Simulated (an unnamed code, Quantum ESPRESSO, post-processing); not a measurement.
# 2H-WTe2, layer by layer, part 6 of 9

Wanted: polarisability and band edges of 2H-WTe2, layer by layer.

Quantum ESPRESSO 7.5; plane-wave DFT, PBE, GBRV ultrasoft pseudopotentials; geometry by the unnamed code with PAW datasets.

So far. Step 7 (Bands along a path, 1 layer: no field): Along this path the valence top lies at K and the conduction bottom at K. Step 13 (Electrostatic potential, 2 layers): The slope in the vacuum is 0.100 eV/Å for an applied 0.10 V/Å, as it should be.

**14. Bands along a path, 2 layers: no field**

File n2.f0.bands.in:

```
&control
  prefix = 'n2.f0.bands'
  outdir = './out'
  pseudo_dir = './pseudo'
  calculation = 'bands'
  tefield = .true.
  dipfield = .true.
/
&system
  ibrav = 0
  nat = 6
  ntyp = 2
  ecutwfc = 40
  ecutrho = 200
  occupations = 'smearing'
  smearing = 'fd'
  degauss = 0.004
  edir = 3
  emaxpos = 0.97
  eopreg = 0.04
  eamp = 0.0
  nbnd = 30
/
&electrons
  conv_thr = 1e-07
  mixing_beta = 0.4
  electron_maxstep = 120
  mixing_mode = 'local-TF'
/
ATOMIC_SPECIES
  Te  127.6000  te_pbe_v1.uspp.F.UPF
  W   183.8400  w_pbe_v1.2.uspp.F.UPF
CELL_PARAMETERS angstrom
  3.50502878003791 -0.00000000000000 -0.00000000000000
  -1.75251439001895 3.03544396450841 -0.00000000000000
  -0.00000000000000 -0.00000000000000 28.26726368750000
ATOMIC_POSITIONS crystal
  Te  0.333333333333 0.666666666667 0.313961907452
  W   0.000000000000 -0.000000000000 0.378495464740
  Te  0.333333333333 0.666666666667 0.443080953071
  Te  -0.000000000000 -0.000000000000 0.556919050450
  W   0.333333333333 0.666666666667 0.621504579014
  Te  -0.000000000000 -0.000000000000 0.686038045274
K_POINTS crystal_b
4
  0.0000000000 0.0000000000 0.0000000000 12
  0.5000000000 0.0000000000 0.0000000000 12
  0.3333333333 0.3333333333 0.0000000000 12
  0.0000000000 0.0000000000 0.0000000000 1
```

On the command line:

```bash
$ cp -r out/n2.f0.save out/n2.f0.bands.save
$ cp out/n2.f0.xml out/n2.f0.bands.xml
$ OMP_NUM_THREADS=1 mpirun -n 4 pw.x -nk 4 -in n2.f0.bands.in > n2.f0.bands.out
```

The log of the run:

```text
[banner, memory and clock lines left out]
Program PWSCF v.7.5 starts

          URL

     Presently no symmetry can be used with electric field

     Atomic positions and unit cell read from directory:
     ./out/n2.f0.bands.save/

     G-vector sticks info

     bravais-lattice index     =            0
     lattice parameter (alat)  =       6.6235  a.u.
     unit-cell volume          =    2029.5239 (a.u.)^3
     number of atoms/cell      =            6
     number of atomic types    =            2
     number of electrons       =        52.00
     number of Kohn-Sham states=           30
     kinetic-energy cutoff     =      40.0000  Ry
     charge density cutoff     =     200.0000  Ry
     Exchange-correlation= SLA  PW   PBE  PBE
                           (   1   4   3   4   0   0   0)

     celldm(1)=   6.623544  celldm(2)=   0.000000  celldm(3)=   0.000000
     celldm(4)=   0.000000  celldm(5)=   0.000000  celldm(6)=   0.000000

     crystal axes: (cart. coord. in units of alat)
               a(1) = (   1.000000  -0.000000  -0.000000 )
               a(2) = (  -0.500000   0.866025  -0.000000 )
               a(3) = (  -0.000000  -0.000000   8.064774 )

     reciprocal axes: (cart. coord. in units 2 pi/alat)
               b(1) = (  1.000000  0.577350  0.000000 )
               b(2) = (  0.000000  1.154701  0.000000 )
               b(3) = (  0.000000  0.000000  0.123996 )

     PseudoPot. # 1 for Te read from file:
     ./pseudo/te_pbe_v1.uspp.F.UPF
     Pseudo is Ultrasoft + core correction, Zval =  6.0
     Generated by new atomic code, or converted to UPF format
     Using radial grid of  891 points,  5 beta functions with:
                l(1) =   0
                l(2) =   0
                l(3) =   1
                l(4) =   1
                l(5) =   2
     Q(r) pseudized with  6 coefficients,  rinner =    1.800   1.800   1.800
                                                       1.800   1.800

     PseudoPot. # 2 for W  read from file:
     ./pseudo/w_pbe_v1.2.uspp.F.UPF
     Pseudo is Ultrasoft + core correction, Zval = 14.0
     Generated by new atomic code, or converted to UPF format
     Using radial grid of  923 points,  8 beta functions with:
                l(1) =   0
                l(2) =   0
                l(3) =   0
                l(4) =   1
                l(5) =   1
                l(6) =   2
                l(7) =   2
                l(8) =   3
     Q(r) pseudized with  6 coefficients,  rinner =    1.350   1.350   1.350
                                                       1.350   1.350   1.350
                                                       1.350

     atomic species   valence    mass     pseudopotential
     Te                6.00   127.60000     Te( 1.00)
     W                14.00   183.84000     W ( 1.00)

     No symmetry found

   Cartesian axes

     site n.     atom                  positions (alat units)
         1        Te     tau(   1) = (  -0.0000000   0.5773503   2.5320317  )
         2        W      tau(   2) = (   0.0000000  -0.0000000   3.0524802  )
         3        Te     tau(   3) = (  -0.0000000   0.5773503   3.5733476  )
         4        Te     tau(   4) = (   0.0000000   0.0000000   4.4914261  )
         5        W      tau(   5) = (  -0.0000000   0.5773503   5.0122937  )
         6        Te     tau(   6) = (   0.0000000   0.0000000   5.5327415  )

     number of k points=    37  Fermi-Dirac smearing, width (Ry)=  0.0040
                       cart. coord. in units 2pi/alat
        k(    1) = (   0.0000000   0.0000000   0.0000000), wk =   0.0540541
        k(    2) = (   0.0416667   0.0240563   0.0000000), wk =   0.0540541
        k(    3) = (   0.0833333   0.0481125   0.0000000), wk =   0.0540541
        k(    4) = (   0.1250000   0.0721688   0.0000000), wk =   0.0540541
        k(    5) = (   0.1666667   0.0962250   0.0000000), wk =   0.0540541
        k(    6) = (   0.2083333   0.1202813   0.0000000), wk =   0.0540541
        k(    7) = (   0.2500000   0.1443376   0.0000000), wk =   0.0540541
        k(    8) = (   0.2916667   0.1683938   0.0000000), wk =   0.0540541
        k(    9) = (   0.3333333   0.1924501   0.0000000), wk =   0.0540541
        k(   10) = (   0.3750000   0.2165064   0.0000000), wk =   0.0540541
        k(   11) = (   0.4166667   0.2405626   0.0000000), wk =   0.0540541
        k(   12) = (   0.4583333   0.2646189   0.0000000), wk =   0.0540541
        k(   13) = (   0.5000000   0.2886751   0.0000000), wk =   0.0540541
        k(   14) = (   0.4861111   0.3127314   0.0000000), wk =   0.0540541
        k(   15) = (   0.4722222   0.3367877   0.0000000), wk =   0.0540541
        k(   16) = (   0.4583333   0.3608439   0.0000000), wk =   0.0540541
        k(   17) = (   0.4444444   0.3849002   0.0000000), wk =   0.0540541
        k(   18) = (   0.4305556   0.4089564   0.0000000), wk =   0.0540541
        k(   19) = (   0.4166667   0.4330127   0.0000000), wk =   0.0540541
        k(   20) = (   0.4027778   0.4570690   0.0000000), wk =   0.0540541
        k(   21) = (   0.3888889   0.4811252   0.0000000), wk =   0.0540541
        k(   22) = (   0.3750000   0.5051815   0.0000000), wk =   0.0540541
        k(   23) = (   0.3611111   0.5292377   0.0000000), wk =   0.0540541
        k(   24) = (   0.3472222   0.5532940   0.0000000), wk =   0.0540541
        k(   25) = (   0.3333333   0.5773503   0.0000000), wk =   0.0540541
        k(   26) = (   0.3055556   0.5292377   0.0000000), wk =   0.0540541
        k(   27) = (   0.2777778   0.4811252   0.0000000), wk =   0.0540541
        k(   28) = (   0.2500000   0.4330127   0.0000000), wk =   0.0540541
        k(   29) = (   0.2222222   0.3849002   0.0000000), wk =   0.0540541
        k(   30) = (   0.1944444   0.3367877   0.0000000), wk =   0.0540541
        k(   31) = (   0.1666667   0.2886751   0.0000000), wk =   0.0540541
        k(   32) = (   0.1388889   0.2405626   0.0000000), wk =   0.0540541
        k(   33) = (   0.1111111   0.1924501   0.0000000), wk =   0.0540541
        k(   34) = (   0.0833333   0.1443376   0.0000000), wk =   0.0540541
        k(   35) = (   0.0555556   0.0962250   0.0000000), wk =   0.0540541
        k(   36) = (   0.0277778   0.0481125   0.0000000), wk =   0.0540541
        k(   37) = (   0.0000000   0.0000000   0.0000000), wk =   0.0540541

     Dense  grid:    96811 G-vectors     FFT dimensions: (  30,  30, 243)

     Smooth grid:    69437 G-vectors     FFT dimensions: (  27,  27, 216)

     The potential is recalculated from file :
     ./out/n2.f0.bands.save/charge-density

     negative rho (up, down):  1.376E-01 0.000E+00

     Adding external electric field

     Computed dipole along edir(3) :
[...]
2.3255   2.5221   4.7506   4.7683   4.8635   5.1073

          k = 0.4722 0.3368 0.0000 (  8650 PWs)   bands (ev):

   -71.0880 -71.0879 -35.3579 -35.3578 -35.3001 -35.3000 -35.2754 -35.2753
    -8.1449  -8.0386  -7.8051  -7.7277  -3.3066  -3.1182  -2.1910  -2.1014
    -1.0345  -0.5970   0.3155   0.3471   0.8361   0.9861   1.5328   1.6324
     2.3411   2.5439   4.7462   4.7644   4.8870   5.1288

          k = 0.4583 0.3608 0.0000 (  8664 PWs)   bands (ev):

   -71.0880 -71.0879 -35.3567 -35.3566 -35.2999 -35.2998 -35.2781 -35.2780
    -8.1200  -8.0161  -7.7871  -7.7119  -3.2574  -3.0722  -2.1687  -2.0933
    -1.0169  -0.5893   0.2361   0.2364   0.8385   1.0129   1.2673   1.3862
     2.3598   2.5701   4.7140   4.7727   4.9200   5.1564

          k = 0.4444 0.3849 0.0000 (  8660 PWs)   bands (ev):

   -71.0879 -71.0879 -35.3549 -35.3548 -35.2997 -35.2996 -35.2815 -35.2814
    -8.0862  -7.9860  -7.7628  -7.6909  -3.1891  -3.0089  -2.1391  -2.0835
    -0.9955  -0.5830   0.1079   0.1338   0.8333   0.9631   1.0240   1.0988
     2.3824   2.5987   4.6731   4.7545   4.9700   5.1858

          k = 0.4306 0.4090 0.0000 (  8650 PWs)   bands (ev):

   -71.0879 -71.0878 -35.3526 -35.3525 -35.2993 -35.2991 -35.2858 -35.2857
    -8.0447  -7.9496  -7.7334  -7.6657  -3.1027  -2.9294  -2.1040  -2.0739
    -0.9738  -0.5833  -0.0277   0.0131   0.6152   0.7623   0.8572   1.0486
     2.4120   2.6315   4.6223   4.7033   5.0248   5.2172

          k = 0.4167 0.4330 0.0000 (  8650 PWs)   bands (ev):

   -71.0878 -71.0877 -35.3499 -35.3498 -35.2989 -35.2988 -35.2907 -35.2906
    -7.9973  -7.9087  -7.7001  -7.6378  -2.9993  -2.8357  -2.0666  -2.0660
    -0.9570  -0.5984  -0.1633  -0.1317   0.3147   0.4403   0.8572   1.0462
     2.4514   2.6707   4.5588   4.6242   4.9904   5.2527

          k = 0.4028 0.4571 0.0000 (  8654 PWs)   bands (ev):

   -71.0878 -71.0877 -35.3467 -35.3466 -35.2987 -35.2985 -35.2962 -35.2960
    -7.9458  -7.8655  -7.6645  -7.6089  -2.8809  -2.7303  -2.0636  -2.0286
    -0.9517  -0.6432  -0.3195  -0.3001   0.0906   0.1469   0.8591   1.0339
     2.5023   2.7179   4.4813   4.5246   4.8378   5.2916

          k = 0.3889 0.4811 0.0000 (  8670 PWs)   bands (ev):

   -71.0877 -71.0876 -35.3434 -35.3433 -35.3019 -35.3017 -35.2984 -35.2982
    -7.8930  -7.8232  -7.6287  -7.5812  -2.7502  -2.6175  -2.0668  -1.9959
    -0.9660  -0.7607  -0.5088  -0.4562  -0.0693  -0.0351   0.8610   1.0124
     2.5640   2.7738   4.3915   4.4133   4.6893   5.3031

          k = 0.3750 0.5052 0.0000 (  8672 PWs)   bands (ev):

   -71.0876 -71.0876 -35.3398 -35.3397 -35.3076 -35.3074 -35.2980 -35.2978
    -7.8419  -7.7851  -7.5949  -7.5571  -2.6124  -2.5044  -2.0770  -1.9723
    -1.0118  -0.9781  -0.6275  -0.6161  -0.1788  -0.1013   0.8636   0.9841
     2.6328   2.8361   4.2956   4.3018   4.5720   5.2393

          k = 0.3611 0.5292 0.0000 (  8664 PWs)   bands (ev):

   -71.0876 -71.0875 -35.3361 -35.3360 -35.3128 -35.3127 -35.2977 -35.2976
    -7.7964  -7.7554  -7.5656  -7.5389  -2.4776  -2.4033  -2.0932  -1.9601
    -1.2053  -1.1026  -0.7439  -0.6803  -0.2148  -0.1402   0.8685   0.9522
     2.7000   2.8986   4.2034   4.2045   4.4894   5.1766

          k = 0.3472 0.5533 0.0000 (  8666 PWs)   bands (ev):

   -71.0876 -71.0875 -35.3328 -35.3327 -35.3171 -35.3170 -35.2975 -35.2975
    -7.7608  -7.7388  -7.5434  -7.5292  -2.3662  -2.3335  -2.1124  -1.9577
    -1.3741  -1.2034  -0.7793  -0.7276  -0.2132  -0.1680   0.8781   0.9209
     2.7516   2.9488   4.1335   4.1348   4.4414   5.1398

          k = 0.3333 0.5774 0.0000 (  8655 PWs)   bands (ev):

   -71.0876 -71.0875 -35.3312 -35.3311 -35.3190 -35.3188 -35.2974 -35.2974
    -7.7401  -7.7401  -7.5305  -7.5305  -2.3150  -2.3150  -2.1234  -1.9588
    -1.4371  -1.2457  -0.7640  -0.7640  -0.1932  -0.1932   0.8950   0.8950
     2.7715   2.9693   4.1076   4.1077   4.4261   5.1285

          k = 0.3056 0.5292 0.0000 (  8643 PWs)   bands (ev):

   -71.0876 -71.0875 -35.3350 -35.3349 -35.3134 -35.3132 -35.2977 -35.2976
    -7.8119  -7.7623  -7.5742  -7.5403  -2.3965  -2.3964  -2.0777  -1.9358
    -1.2323  -1.1022  -0.8212  -0.6573  -0.2500  -0.1326   0.8798   0.9601
     2.6955   2.8831   4.1943   4.2250   4.4785   5.1614

          k = 0.2778 0.4811 0.0000 (  8663 PWs)   bands (ev):

   -71.0878 -71.0877 -35.3386 -35.3384 -35.3041 -35.3040 -35.2988 -35.2987
    -7.9878  -7.8901  -7.6818  -7.6059  -2.4467  -2.4444  -1.9437  -1.8283
    -0.9018  -0.8492  -0.8105  -0.4832  -0.3107  -0.0659   0.9425   1.0725
     2.5444   2.7002   4.3092   4.4880   4.6100   5.1536

          k = 0.2500 0.4330 0.0000 (  8675 PWs)   bands (ev):

   -71.0881 -71.0880 -35.3384 -35.3383 -35.3003 -35.3001 -35.2945 -35.2944
    -8.2570  -8.1206  -7.8513  -7.7296  -2.3471  -2.3425  -1.7065  -1.6066
    -1.0204  -0.7342  -0.4584  -0.2296  -0.2150   0.0372   1.0972   1.2234
     2.4260   2.5427   4.2244   4.6924   4.7624   5.0093

          k = 0.2222 0.3849 0.0000 (  8673 PWs)   bands (ev):

   -71.0885 -71.0884 -35.3335 -35.3333 -35.3025 -35.3024 -35.2851 -35.2850
    -8.5890  -8.4252  -8.0664  -7.9012  -2.1222  -2.0852  -1.4437  -1.2848
    -1.1355  -0.7905  -0.4017  -0.0168   0.2295   0.3240   1.3228   1.3910
     2.3693   2.4570   4.0170   4.5372   4.8648   4.9488

          k = 0.1944 0.3368 0.0000 (  8685 PWs)   bands (ev):

   -71.0890 -71.0889 -35.3244 -35.3242 -35.3055 -35.3054 -35.2764 -35.2763
    -8.9480  -8.7667  -8.3048  -8.1016  -1.9484  -1.7105  -1.4120  -1.1105
    -0.8710  -0.7288  -0.2914   0.1350   0.7100   0.7222   1.5486   1.5747
     2.3260   2.4037   3.9023   4.3699   4.8411   4.9362

          k = 0.1667 0.2887 0.0000 (  8645 PWs)   bands (ev):

   -71.0895 -71.0894 -35.3113 -35.3112 -35.3086 -35.3085 -35.2686 -35.2684
    -9.3034  -9.1117  -8.5454  -8.3107  -2.1338  -1.4398  -1.1516  -1.0975
    -0.5558  -0.2846  -0.0008   0.3426   1.1068   1.1228   1.6756   1.8068
     2.2352   2.3220   3.9893   4.4146   4.8042   4.9375

          k = 0.1389 0.2406 0.0000 (  8655 PWs)   bands (ev):

   -71.0901 -71.0900 -35.3121 -35.3118 -35.2966 -35.2965 -35.2619 -35.2617
    -9.6323  -9.4349  -8.7711  -8.5111  -2.4417  -1.6931  -0.6821  -0.6250
    -0.3617   0.1676   0.4787   0.6559   1.3872   1.3887   1.7656   1.9730
     2.1338   2.2772   4.2526   4.6280   4.8786   4.9820

          k = 0.1111 0.1925 0.0000 (  8693 PWs)   bands (ev):

   -71.0907 -71.0906 -35.3153 -35.3150 -35.2818 -35.2816 -35.2564 -35.2563
    -9.9185  -9.7184  -8.9693  -8.6898  -2.7405  -1.9775  -0.2248  -0.1636
    -0.1168   0.5285   0.9967   1.0812   1.4333   1.4454   1.8252   2.0402
     2.1192   2.4309   4.6178   4.8922   5.0307   5.2039

          k = 0.0833 0.1443 0.0000 (  8705 PWs)   bands (ev):

   -71.0912 -71.0912 -35.3182 -35.3180 -35.2678 -35.2676 -35.2520 -35.2519
   -10.1509  -9.9496  -9.1312  -8.8370  -2.9944  -2.2248  -0.1012   0.3237
     0.3523   0.8320   1.3266   1.3427   1.4571   1.5045   1.8800   2.0663
     2.1478   2.6714   5.0704   5.2125   5.2591   5.4332

          k = 0.0556 0.0962 0.0000 (  8729 PWs)   bands (ev):

   -71.0917 -71.0916 -35.3206 -35.3205 -35.2565 -35.2563 -35.2489 -35.2487
   -10.3218 -10.1203  -9.2507  -8.9463  -3.1857  -2.4135  -0.0107   0.7298
     0.7482   1.1000   1.2129   1.2246   1.7808   1.8172   1.9431   2.0602
     2.1496   2.8532   5.5740   5.5760   5.6002   5.6538

          k = 0.0278 0.0481 0.0000 (  8733 PWs)   bands (ev):

   -71.0919 -71.0918 -35.3220 -35.3219 -35.2490 -35.2490 -35.2471 -35.2468
   -10.4262 -10.2248  -9.3238  -9.0135  -3.3042  -2.5311   0.0444   1.0043
     1.0164   1.1312   1.1413   1.3034   1.9647   1.9958   2.0097   2.0366
     2.1252   2.9369   5.8418   5.9063   5.9845   6.0315

          k = 0.0000 0.0000 0.0000 (  8723 PWs)   bands (ev):

   -71.0920 -71.0919 -35.3223 -35.3221 -35.2466 -35.2466 -35.2462 -35.2462
   -10.4613 -10.2599  -9.3484  -9.0361  -3.3443  -2.5711   0.0628   1.1023
     1.1023   1.1120   1.1120   1.3836   2.0220   2.0220   2.0523   2.0523
     2.0980   2.9558   5.9702   5.9702   6.0666   6.0666

     XML data file, pseudopotentials, collected wavefunctions

[key lines of the parts left out:]
Dipole field         -0.0000 Ry au,
```

Read from the output:

| Quantity | Value |
| --- | --- |
| dipole along the normal | 0 e·Å |
| valence top, on the run's zero | 2.969 eV |
| conduction bottom, on the run's zero | 3.902 eV |
| gap by band count | 0.9330 eV |

Band numbers count within the set of bands kept for display. The electronic bands at the labelled points (eV, zero at the highest filled level of the SCF mesh; v1 is the highest filled band, c1 the lowest empty one):

| point | v4 | v3 | v2 | v1 | c1 | c2 | c3 | c4 |
| --- | --- | --- | --- | --- | --- | --- | --- | --- |
| Γ | -0.92 | -0.92 | -0.87 | -0.01 | 3.00 | 3.00 | 3.10 | 3.10 |
| M | -1.18 | -1.11 | -0.65 | -0.46 | 1.78 | 1.81 | 1.88 | 2.13 |
| K | -2.07 | -2.07 | -0.20 | 0.00 | 1.14 | 1.14 | 1.46 | 2.16 |
| Γ | -0.92 | -0.92 | -0.87 | -0.01 | 3.00 | 3.00 | 3.10 | 3.10 |

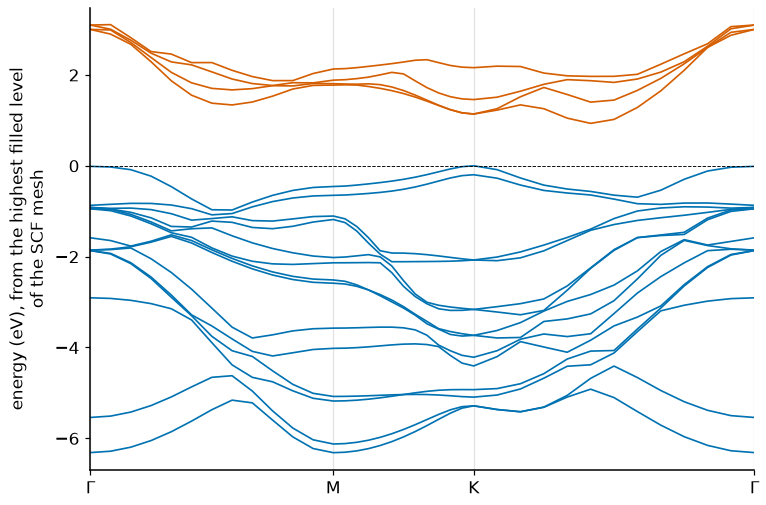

Electronic bands along the path; lines of filled and empty bands in two colours.

Along this path the valence top lies at K and the conduction bottom between K and Γ. The valence levels at K and Γ lie only 0.01 eV apart, so strain, functional or spin-orbit coupling can change their order; in real monolayers of this family spin-orbit coupling lifts K.

**15. Polarisability from the dipole between 0 and 0.1 V/A, 2 layers**

Numbers from this step:

- polarisability a cell: 10.71 Å³
- sheet polarisability 4πα/A: 12.65 Å

Change of the potential energy, second field less first against z:

| z (Å) | change of the potential energy, second field less first (eV) |
| --- | --- |
| 0 | -0.388 |
| 2 | -0.579 |
| 4 | -0.379 |
| 6 | -0.181 |
| 8 | -0.0437 |
| 10 | -0.0315 |
| 12 | -0.0244 |
| 14 | -0.00200 |
| 16 | 0.0266 |
| 18 | 0.0324 |
| 20 | 0.0415 |
| 22 | 0.160 |
| 24 | 0.357 |
| 26 | 0.557 |
| 28 | -0.0459 |

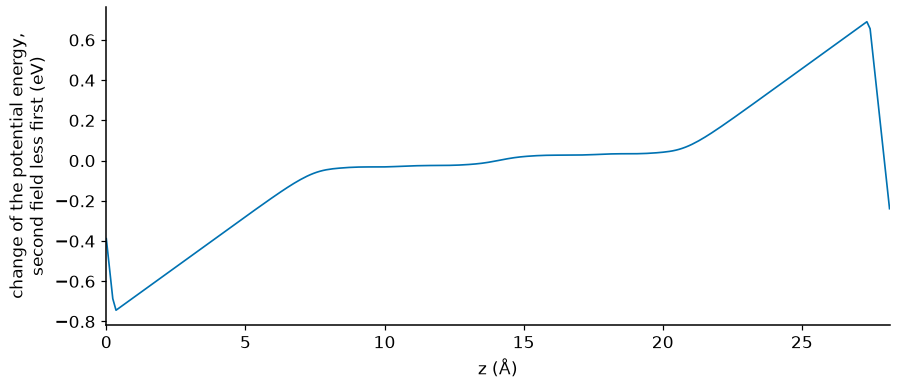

Change of the potential energy, second field less first, plotted against z.

(Part 6 of 9 ends here.)

[Logs are printed without paths, hosts, clocks, repeated set-up lines and the standing remarks that a program may print on its own settings, such as how far it seeks lower states.]

[Hosts, paths, dates, database ids (printed as entryN), source tags and the programs' standing remarks are cut or masked in the printed files.]

[Maps of the electrostatic potential energy from the unnamed code leave out the sawtooth potential of an applied field or a dipole correction, so their vacuum need not be flat; planar profiles and work functions include it.]
